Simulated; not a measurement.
# States layer by layer in Y₂C(OH)₂ MXene monolayer

The density of states of Y₂C(OH)₂ MXene monolayer, projected onto the atoms of each layer (PBE-D3(BJ), 18 × 18 k-points in the plane). Symbols along the top name the layers, the dashed line is the valence edge. The brightest or darkest 1 % of values share one colour.

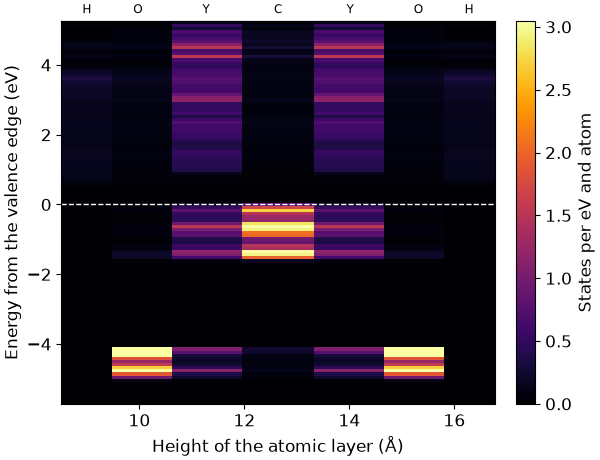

On this mesh of k-points the gap is 0.46 eV, and no layer has states in it. In the top 1 eV of the valence band the C layer at 12.6 Å has the most states per atom (2.09 per eV), in the lowest 1 eV of the conduction band the Y layers at 11.3 and 14.0 Å (0.24). The sheet is a model: the run doesn't tell whether it can be made.

Values given without a source come from calculations.

Cost of the run (SCF, bands and DOS, PBE-D3(BJ), Y2H2CO2, 7 atoms, k-mesh 18×18×1, cutoff 420 eV): 35 s of wall time on 2 threads of Arm Neoverse V2, shared host.
